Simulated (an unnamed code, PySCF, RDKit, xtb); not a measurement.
**Which structure has the formula C2H5FMg?**

Only the formula C2H5FMg is given. Aim: find the structure of lowest free energy at 298.15 K, then its properties.

Plan: many cheap relaxations first (GFN2-xTB), then density-functional screening, relaxation at BLYP-D3(BJ)/def2-SVP, vibrations and a final energy. The numbers are computed, not measured.

9 further runs of the same task are left out: 9 set aside as unsound or not needed.

## 1. Candidates

A program enumerates the bonding patterns with one Lewis structure each (two rings at most, one unusual centre or charged pair), with their diastereomers. O–O, O–halogen and N–halogen bonds and N–N–N chains are not drawn. That gives 5 candidates.

| label | SMILES | spin |
| --- | --- | --- |
| c186 | C[CH2][Mg][F] | singlet |
| c300 | C[C@H](F)[MgH] | singlet |
| c454 | [CH2+][Mg-]([CH3])[F] | singlet |
| c512 | FC[CH2][MgH] | singlet |
| c792 | [CH3][Mg][CH2]F | singlet |

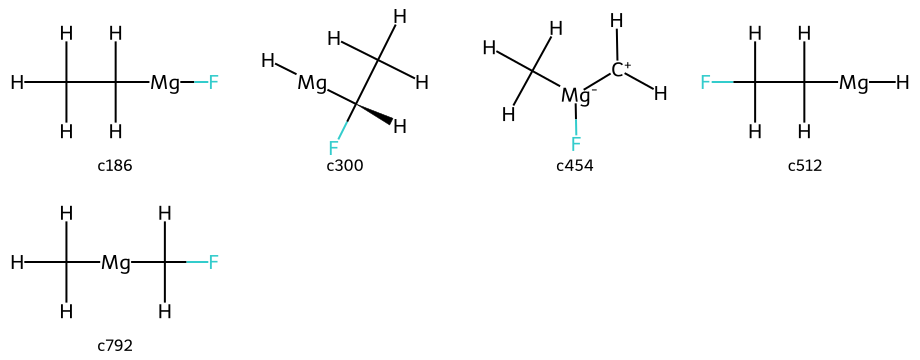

Structural formulas of the candidates.

Candidates are built by distance geometry, with a force field where one applies, in up to four conformers (letters a to d). 16 starts with atoms placed at random are added, to find patterns that the rules miss.

## 2. Cheap relaxation of all starts

All 22 starts are relaxed the same way. One of them, c877 (atoms placed at random), in full:

File start.xyz:

```xyz
9
c877
C      1.018570    -1.067910     0.468870
C      0.736120    -0.094780     2.012200
F      2.222840    -1.040770     0.074230
Mg    -0.939070    -0.265230    -0.173040
H      0.108890     0.148920     1.067670
H     -0.787700    -0.628650    -1.640540
H      1.379810     0.217590     1.337310
H     -1.038480    -1.857060    -1.151480
H     -1.426170     0.614610     1.302770
```

Started as:

```sh
$ xtb start.xyz --gfn 2 --opt
```

Output (excerpt; [...] marks lines left out):

```text
* xtb version 6.7.1
[...]
          :  # basis functions                  27          :
[...]
          :  # electrons                        22          :
[...]
          :  Hamiltonian                  GFN2-xTB          :
[...]
          :  net charge                          0          :
          :  unpaired electrons                  0          :
[...]
   *** convergence criteria satisfied after 22 iterations ***
[...]
   *** GEOMETRY OPTIMIZATION CONVERGED AFTER 66 ITERATIONS ***
[...]
   *** convergence criteria satisfied after 3 iterations ***
[...]
         ::                     SUMMARY                     ::
         :::::::::::::::::::::::::::::::::::::::::::::::::::::
         :: total energy             -12.033619126077 Eh    ::
         :: gradient norm              0.000492849320 Eh/a0 ::
         :: HOMO-LUMO gap              3.996568103060 eV    ::
         ::.................................................::
         :: SCC energy               -12.164775959238 Eh    ::
         :: -> isotropic ES            0.057409947294 Eh    ::
         :: -> anisotropic ES          0.005635769410 Eh    ::
         :: -> anisotropic XC          0.011684982638 Eh    ::
         :: -> dispersion             -0.003633741535 Eh    ::
         :: repulsion energy           0.131156833160 Eh    ::
         :: add. restraining           0.000000000000 Eh    ::
         :: total charge               0.000000000000 e     ::
         :::::::::::::::::::::::::::::::::::::::::::::::::::::
[...]
        11        2.0000           -0.3613616              -9.8331 (HOMO)
        12                         -0.2144904              -5.8366 (LUMO)
[...]
          | TOTAL ENERGY              -12.033619126077 Eh   |
          | GRADIENT NORM               0.000492849320 Eh/α |
          | HOMO-LUMO GAP               3.996568103060 eV   |
           -------------------------------------------------
[...]
```

## 3. What the search left

21 of the 22 relaxations converged; 7 ended on a minimum already found. 14 distinct structures remain:

```
label             start                 SMILES after     spin  energy (kcal/mol)           note
 c474            random       [F][MgH]1[CH2][CH2]1 ‡  singlet                0.0               
c512a             drawn         [CH2][CH2][MgH][F] ‡  singlet                0.6  bonds changed
c186a  drawn and random                C[CH2][Mg][F]  singlet                2.7               
c300a             drawn        [CH3][CH]1[F][MgH]1 ‡  singlet               41.5  bonds changed
 c728            random    [CH2][CH][Mg][F].[H][H] ‡  singlet               42.6  loosely bound
 c082            random    [CH][CH][MgH][F].[H][H] ‡  singlet               44.1  loosely bound
 c328            random          [CH3][CH][MgH][F] ‡  singlet               52.3               
c512b             drawn                 FC[CH2][MgH]  singlet               55.3               
c792a             drawn        [CH3][Mg]1[CH2][F]1 ‡  singlet               72.6  bonds changed
 c193            random  [CH2][C]1[F][MgH]1.[H][H] ‡  singlet               75.0  loosely bound
 c705            random    [CH2][C][MgH][F].[H][H] ‡  singlet               81.1  loosely bound
 c133            random   [H][H][Mg]1[CH2][CH][F]1 ‡  singlet               89.0               
 c050            random  [CH]1[CH2][Mg][F]1.[H][H] ‡  singlet               89.6  loosely bound
 c815            random  [CH]1[CH2][F][Mg]1.[H][H] ‡  singlet              106.5  loosely bound
```

‡ marks the bonded skeleton alone, with all bonds drawn single: no Lewis structure was assigned that passes a check against the bond lengths.

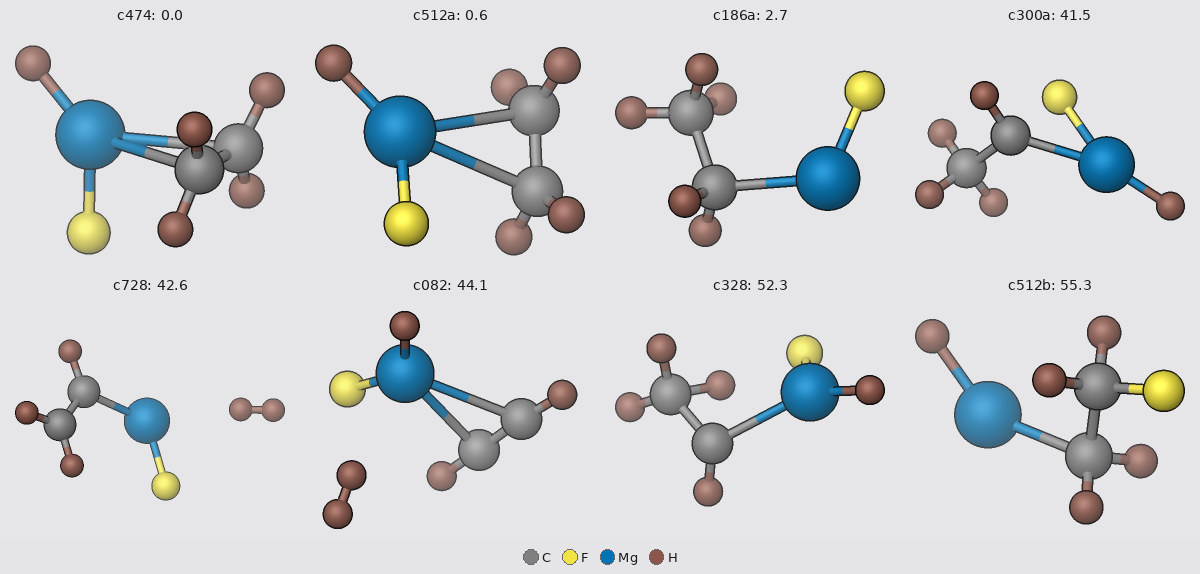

The 8 lowest minima that did not fall apart, with their GFN2-xTB energies in kcal/mol.

## 4. Single points on the low minima

A choice of the minima (the low ones first, few conformers of a pattern, up to a cap) and the lowest that fell apart get a single point at r2SCAN-D4/def2-SVP on the tight-binding geometry, and one at HF/STO-3G for comparison. The lowest singlets are also tried as triplets at the same geometry (label ending in t). The first, c474:

File input.yaml:

```yaml
crystal:
  periodic: [false, false, false]
  atoms:
    - {symbol: C, position_ang: [0.609324, 1.144615, -0.736043]}
    - {symbol: C, position_ang: [0.211058, 1.607721, 0.438261]}
    - {symbol: F, position_ang: [0.500446, -1.400697, 0.977181]}
    - {symbol: Mg, position_ang: [-0.865076, -0.689090, 0.225790]}
    - {symbol: H, position_ang: [0.710547, 1.306373, 1.349758]}
    - {symbol: H, position_ang: [1.442154, 0.456672, -0.806099]}
    - {symbol: H, position_ang: [-0.564499, 2.360204, 0.522540]}
    - {symbol: H, position_ang: [-2.289498, -1.190129, -0.069929]}
    - {symbol: H, position_ang: [0.178064, 1.497220, -1.665651]}
basis:
  gaussian: {orbitals: def2-SVP}
hamiltonian: {xc: r2scan, dispersion: d4}
scf: {lower_state_search: off}
```

Started as:

```sh
$ dft run input.yaml --threads 2 --pin off --max-ram 4350MiB --events-out events.jsonl --progress --plain --runs-dir runs
```

Output (excerpt; [...] marks lines left out):

```text
Warning: RAYON_NUM_THREADS=2 ignored (pool sized by the plan → 2); use --threads N
Functional definition: r2SCAN
  name "r2SCAN"
[...]
933 factors; their error is unknown
[...]
mean field -10308.16589605 eV, -378.8181095540 hartree, gradient 2.0e-6 eV, S^2 0.000000; 0 other end points of the search recorded, 0 dependent functions left out
reference -10308.16591559 eV, -378.8181102722 hartree; 19, 19 occupied and 66, 66 virtual orbitals, 933 factors
Total energy: -10308.20046385 eV, -378.8193798974 hartree
Checks for a lower state left out: stability, starts, cluster_reference, orbital_swaps, neighbouring_geometries, increment
```

Wall time 1.3 s (2 threads of Arm Neoverse V2, shared host).

Relative energies in kcal/mol, each column from its lowest structure that stays in one piece:

| label | SMILES | spin | GFN2-xTB | HF/STO-3G | r2SCAN-D4/def2-SVP |
| --- | --- | --- | --- | --- | --- |
| c186a | C[CH2][Mg][F] | singlet | 2.7 | 0.0 | 0.0 |
| c512a | [CH2][CH2][MgH][F] ‡ | singlet | 0.6 | 43.4 | 15.9 |
| c474 | [F][MgH]1[CH2][CH2]1 ‡ | singlet | 0.0 | 43.4 | 15.9 |
| c300a | [CH3][CH]1[F][MgH]1 ‡ | singlet | 41.5 | 19.1 | 48.4 |
| c186at | C[CH2][Mg][F] | triplet | – | – | 58.9 |
| c512at | [CH2][CH2][MgH][F] ‡ | triplet | – | – | 111.6 |

‡ marks the bonded skeleton alone, with all bonds drawn single: no Lewis structure was assigned that passes a check against the bond lengths.

## 5. Third filter: density-functional geometries

3 candidates are relaxed at BLYP-D3(BJ)/def2-SVP (chosen among the lowest in one piece). The first, c186a:

File input.yaml:

```yaml
crystal:
  periodic: [false, false, false]
  atoms:
    - {symbol: C, position_ang: [-0.601062, 0.867188, -0.129967]}
    - {symbol: C, position_ang: [0.071773, 0.815186, -1.482293]}
    - {symbol: F, position_ang: [-1.364165, 3.708481, -1.516871]}
    - {symbol: Mg, position_ang: [-0.447317, 2.593687, -2.466445]}
    - {symbol: H, position_ang: [-1.685728, 0.916977, -0.238292]}
    - {symbol: H, position_ang: [-0.275020, 1.745144, 0.429452]}
    - {symbol: H, position_ang: [-0.354936, -0.022693, 0.454329]}
    - {symbol: H, position_ang: [-0.271863, -0.044909, -2.054896]}
    - {symbol: H, position_ang: [1.154329, 0.761552, -1.374313]}
basis:
  gaussian:
    orbitals: def2-SVP
hamiltonian:
  xc: {name: BLYP}
  dispersion: d3bj
scf:
  lower_state_search: "off"
relax:
  f_tol: 0.003
```

Started as:

```sh
$ dft run input.yaml --threads 2 --pin off --max-ram 4350MiB --events-out events.jsonl --progress --plain --runs-dir runs
```

Output (excerpt; [...] marks lines left out):

```text
Warning: RAYON_NUM_THREADS=2 ignored (pool sized by the plan → 2); use --threads N
[...]
Functional definition: BLYP
  name "BLYP"
[...]
933 factors; their error is unknown
[...]
mean field -10310.68120417 eV, -378.9105454225 hartree, gradient 7.1e-6 eV, S^2 0.000000; 0 other end points of the search recorded, 0 dependent functions left out
[...]
reference -10310.68154293 eV, -378.9105578718 hartree; 19, 19 occupied and 66, 66 virtual orbitals, 933 factors
[...]
Atom 5 at    -0.203401     1.324054     0.809055 Å, force    -0.000198    -0.000164     0.000121 eV/Å
Atom 6 at    -0.171488    -0.406313     0.383424 Å, force     0.000105    -0.000701     0.000777 eV/Å
Atom 7 at    -0.358273     0.171682    -2.101360 Å, force     0.000136    -0.000270    -0.000529 eV/Å
Atom 8 at     1.074717     0.936871    -1.401406 Å, force     0.000553     0.000019    -0.000455 eV/Å
Dipole moment:     0.140282    -0.400498     0.150347 e Å
Checks for a lower state left out: stability, starts, cluster_reference, orbital_swaps, neighbouring_geometries, increment
```

Wall time 11 s (2 threads of Arm Neoverse V2, shared host).

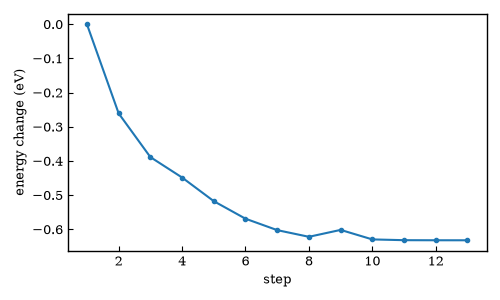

Energy along the run, all evaluated steps.

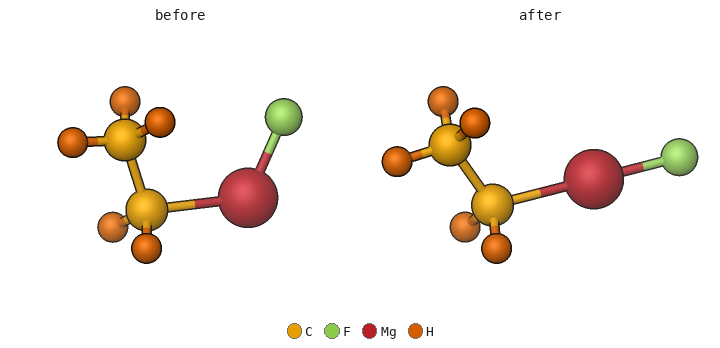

Before and after, at one scale.

After the run. Bond lengths: C1–C2 1.548 Å, C2–Mg4 2.111 Å, F3–Mg4 1.783 Å, C1–H5 1.111 Å, C1–H6 1.111 Å, C1–H7 1.113 Å, C2–H8 1.113 Å, C2–H9 1.113 Å. Some angles: C1–C2–Mg4 115.4°, C2–Mg4–F3 180.0°, C1–C2–H8 110.2°, C1–C2–H9 110.2°, Mg4–C2–H8 107.7°, Mg4–C2–H9 107.7°, C2–C1–H5 112.2°, C2–C1–H6 112.2°, C2–C1–H7 112.2°, H8–C2–H9 105.3°.

## 6. After refinement

```
label     spin  r2SCAN-D4/def2-SVP (kcal/mol)  BLYP-D3(BJ)/def2-SVP, relaxed (kcal/mol)  time                                 note
c186a  singlet                            0.0                                       0.0  11 s                                     
c512a  singlet                           15.9                                      16.9  29 s  rearranged to [CH2][CH2].[F][MgH] ‡
 c474  singlet                           15.9                                      17.0  11 s  rearranged to [CH2][CH2].[F][MgH] ‡
```

‡ marks the bonded skeleton alone, with all bonds drawn single: no Lewis structure was assigned that passes a check against the bond lengths.

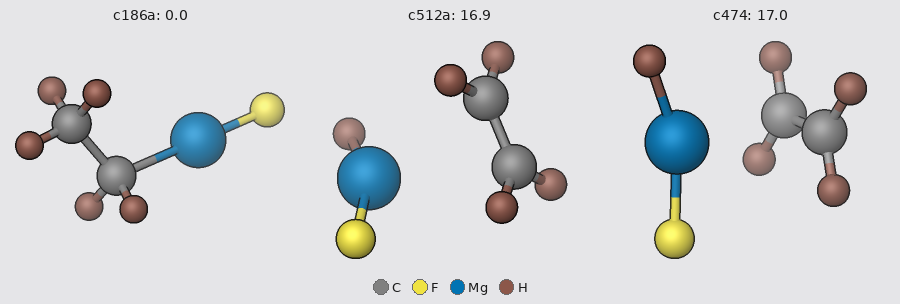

The relaxed structures, with energies at BLYP-D3(BJ)/def2-SVP in kcal/mol.

## 7. Are they minima? Harmonic frequencies

The lowest few in one piece go on as finalists. Harmonic vibrations at BLYP-D3(BJ)/def2-SVP test each finalist and give the zero-point energy and the thermal terms. The first, c186a:

File input.yaml:

```yaml
crystal:
  periodic: [false, false, false]
  atoms:
    - symbol: C
      position_ang: [-0.538696, 0.589232, 0.046676]
    - symbol: C
      position_ang: [-0.037552, 0.949232, -1.372890]
    - symbol: F
      position_ang: [-1.215812, 4.401836, -2.734600]
    - symbol: Mg
      position_ang: [-0.676166, 2.821175, -2.111905]
    - symbol: H
      position_ang: [-1.647317, 0.552844, 0.103710]
    - symbol: H
      position_ang: [-0.203401, 1.324054, 0.809055]
    - symbol: H
      position_ang: [-0.171488, -0.406313, 0.383424]
    - symbol: H
      position_ang: [-0.358273, 0.171682, -2.101360]
    - symbol: H
      position_ang: [1.074717, 0.936871, -1.401406]
basis:
  gaussian: {orbitals: def2-SVP}
hamiltonian: {xc: {name: BLYP}, dispersion: d3bj}
scf: {lower_state_search: "off"}
phonons: {}
```

Started as:

```sh
$ dft run input.yaml --threads 2 --pin off --max-ram 4350MiB --events-out events.jsonl --progress --plain --runs-dir runs
```

Output (excerpt; [...] marks lines left out):

```text
Warning: RAYON_NUM_THREADS=2 ignored (pool sized by the plan → 2); use --threads N
[... 2 set-up lines as earlier in the session ...]
[...]
933 factors; their error is unknown
[...]
mean field -10311.33987044 eV, -378.9347509616 hartree, gradient 2.9e-6 eV, S^2 0.000000; 0 other end points of the search recorded, 0 dependent functions left out
[...]
reference -10311.34022578 eV, -378.9347640199 hartree; 19, 19 occupied and 66, 66 virtual orbitals, 933 factors
[...]
Atom 7 at    -0.358273     0.171682    -2.101360 Å, force     0.000138    -0.000260    -0.000498 eV/Å
Atom 8 at     1.074717     0.936871    -1.401406 Å, force     0.000558     0.000020    -0.000442 eV/Å
Dipole moment:     0.140282    -0.400498     0.150347 e Å
Vibrations: 86.59 108.18 224.47 232.19 433.98 549.82 754.83 890.64 923.85 972.71 1130.08 1205.87 1357.37 1394.33 1432.12 1443.14 2919.87 2935.18 2972.60 2979.80 3004.54 cm⁻¹, zero-point energy 1.732814 eV
Checks for a lower state left out: stability, starts, cluster_reference, orbital_swaps, neighbouring_geometries, increment
```

Run time: 35 s. Hardware: 2 threads of Arm Neoverse V2, shared host.

## 8. c474 is a saddle point: moving off it

The lowest mode of c474 is imaginary, 31i cm⁻¹. The structure is pushed 0.25 Å along it and relaxed again.

File input.yaml:

```yaml
basis:
  gaussian:
    orbitals: def2-SVP
crystal:
  periodic: [false, false, false]
  atoms:
    - {symbol: C, position_ang: [0.719325, 1.147473, -0.723128]}
    - {symbol: C, position_ang: [0.118239, 1.690622, 0.388856]}
    - {symbol: F, position_ang: [0.680808, -1.623802, 1.036286]}
    - {symbol: Mg, position_ang: [-0.846814, -0.926278, 0.393569]}
    - {symbol: H, position_ang: [0.556066, 1.513079, 1.415010]}
    - {symbol: H, position_ang: [1.619685, 0.524453, -0.636961]}
    - {symbol: H, position_ang: [-0.786489, 2.339553, 0.320538]}
    - {symbol: H, position_ang: [-2.492033, -0.854188, -0.038657]}
    - {symbol: H, position_ang: [0.311230, 1.345215, -1.740810]}
hamiltonian:
  xc: {name: BLYP}
  dispersion: d3bj
scf:
  lower_state_search: off
relax:
  f_tol: 0.003
```

Started as:

```sh
$ dft run input.yaml --threads 2 --pin off --max-ram 4350MiB --events-out events.jsonl --progress --plain --runs-dir runs
```

Output (excerpt; [...] marks lines left out):

```text
Warning: RAYON_NUM_THREADS=2 ignored (pool sized by the plan → 2); use --threads N
[...]
[... 2 set-up lines as earlier in the session ...]
[...]
933 factors; their error is unknown
[...]
mean field -10310.53869277 eV, -378.9053082251 hartree, gradient 1.7e-6 eV, S^2 0.000000; 0 other end points of the search recorded, 0 dependent functions left out
[...]
reference -10310.53907126 eV, -378.9053221344 hartree; 19, 19 occupied and 66, 66 virtual orbitals, 933 factors
[...]
Atom 5 at     1.674452     0.552548    -0.482760 Å, force     0.000169    -0.000024    -0.000620 eV/Å
Atom 6 at    -0.840986     2.295299     0.179832 Å, force     0.000463    -0.000357    -0.000266 eV/Å
Atom 7 at    -2.526823    -0.755361     0.244765 Å, force     0.000184     0.000087     0.000062 eV/Å
Atom 8 at     0.456973     1.287873    -1.714271 Å, force     0.000019     0.000008     0.000069 eV/Å
Dipole moment:     0.070513     0.681539    -0.205311 e Å
Checks for a lower state left out: stability, starts, cluster_reference, orbital_swaps, neighbouring_geometries, increment
```

Wall time 16 s (2 threads of Arm Neoverse V2, shared host).

The energy changes by -0.06 kcal/mol.

## 9. Thermal terms of the finalists

At 298.15 K and 1 atm, ideal gas, rigid rotor and harmonic oscillator:

```
label                 SMILES     spin  point group  lowest mode (cm⁻¹)  zero-point (kcal/mol)  G − E (kcal/mol)
c186a          C[CH2][Mg][F]  singlet           Cs                  87                   40.0              21.4
c512a  [CH2][CH2].[F][MgH] ‡  singlet           C1                  34                   36.2              15.7
```

Chiral structures get −RT ln 2 for their mirror image.

‡ marks the bonded skeleton alone, with all bonds drawn single: no Lewis structure was assigned that passes a check against the bond lengths.

## 10. Energies at the top level

Single points at CCSD(T)/def2-TZVP on the refined geometries decide the order.

c186a, CCSD(T)/def2-TZVP:

File input.yaml:

```yaml
crystal:
  periodic: [false, false, false]
  atoms:
    - {symbol: C, position_ang: [-0.538696, 0.589232, 0.046676]}
    - {symbol: C, position_ang: [-0.037552, 0.949232, -1.372890]}
    - {symbol: F, position_ang: [-1.215812, 4.401836, -2.734600]}
    - {symbol: Mg, position_ang: [-0.676166, 2.821175, -2.111905]}
    - {symbol: H, position_ang: [-1.647317, 0.552844, 0.103710]}
    - {symbol: H, position_ang: [-0.203401, 1.324054, 0.809055]}
    - {symbol: H, position_ang: [-0.171488, -0.406313, 0.383424]}
    - {symbol: H, position_ang: [-0.358273, 0.171682, -2.101360]}
    - {symbol: H, position_ang: [1.074717, 0.936871, -1.401406]}
basis:
  gaussian:
    orbitals: def2-TZVP
correlation:
  method: ccsd_t
  frozen_orbitals: {F: 1, C: 1, Mg: 1, H: 0}
```

Started as:

```sh
$ dft run input.yaml --threads 2 --pin off --max-ram 4350MiB --events-out events.jsonl --progress --plain --runs-dir runs
```

Output (excerpt; [...] marks lines left out):

```text
Warning: RAYON_NUM_THREADS=2 ignored (pool sized by the plan → 2); use --threads N
Functional definition: HF
  name "HF"
[...]
1128 factors; integrals over basis functions are off by at most 1.4e-3 eV
[...]
mean field -10280.83580677 eV, -377.8137472980 hartree, gradient 2.9e-6 eV, S^2 0.000000; 0 other end points of the search recorded, 0 dependent functions left out
4 core orbitals not correlated: weight in the atoms' cores, before any rotation towards them, 1.000 or more for the frozen orbitals, at most 0.000 for the correlated occupied ones
reference -10280.83580677 eV, -377.8137472980 hartree; 15, 15 occupied and 136, 136 virtual orbitals, 1128 factors
second order -21.84959776 eV of doubles, -0.00000000 eV of singles
cycle   1  -22.20954233 eV  change   -3.6e-1 eV  update   9.3e-2
[...]
cycle  10  -22.72195177 eV  change   -1.6e-5 eV  update   1.5e-5
perturbative correction -0.64772210 eV, -0.0238033480 hartree
Total energy: -10304.20548064 eV, -378.6725669720 hartree
```

It took 41 s on 2 threads of Arm Neoverse V2, shared host; peak memory 1.3 GiB.

## 11. c512a at CCSD(T)/def2-TZVP

File input.yaml:

```yaml
crystal:
  periodic: [false, false, false]
  atoms:
    - symbol: C
      position_ang: [-0.487561, 1.531260, 0.243286]
    - symbol: C
      position_ang: [0.014308, 2.310471, -0.739760]
    - symbol: F
      position_ang: [-2.462972, 0.064613, -1.793633]
    - symbol: Mg
      position_ang: [-0.706889, 0.034139, -2.147867]
    - symbol: H
      position_ang: [-1.572295, 1.442715, 0.408419]
    - symbol: H
      position_ang: [0.173862, 0.956096, 0.911886]
    - symbol: H
      position_ang: [1.097755, 2.405558, -0.913648]
    - symbol: H
      position_ang: [-0.649321, 2.908942, -1.387293]
    - symbol: H
      position_ang: [0.734704, -0.413838, -2.927808]
basis:
  gaussian:
    orbitals: def2-TZVP
correlation:
  method: ccsd_t
  frozen_orbitals: {F: 1, C: 1, Mg: 1, H: 0}
```

Started as:

```sh
$ dft run input.yaml --threads 2 --pin off --max-ram 4350MiB --events-out events.jsonl --progress --plain --runs-dir runs
```

Output (excerpt; [...] marks lines left out):

```text
Warning: RAYON_NUM_THREADS=2 ignored (pool sized by the plan → 2); use --threads N
[... 2 set-up lines as earlier in the session ...]
[...]
1125 factors; integrals over basis functions are off by at most 1.3e-3 eV
[...]
mean field -10280.27579690 eV, -377.7931673150 hartree, gradient 3.1e-6 eV, S^2 0.000000; 0 other end points of the search recorded, 0 dependent functions left out
4 core orbitals not correlated: weight in the atoms' cores, before any rotation towards them, 1.000 or more for the frozen orbitals, at most 0.000 for the correlated occupied ones
reference -10280.27579690 eV, -377.7931673150 hartree; 15, 15 occupied and 136, 136 virtual orbitals, 1125 factors
second order -21.45578711 eV of doubles, -0.00000000 eV of singles
cycle   1  -21.86245929 eV  change   -4.1e-1 eV  update   9.8e-2
[...]
cycle   9  -22.44034562 eV  change    2.1e-5 eV  update   2.7e-5
perturbative correction -0.65680092 eV, -0.0241369886 hartree
Total energy: -10303.37294345 eV, -378.6419717947 hartree
```

Run time: 39 s. Hardware: 2 threads of Arm Neoverse V2, shared host; peak memory 1.3 GiB.

(Part 1 of 2 ends here.)
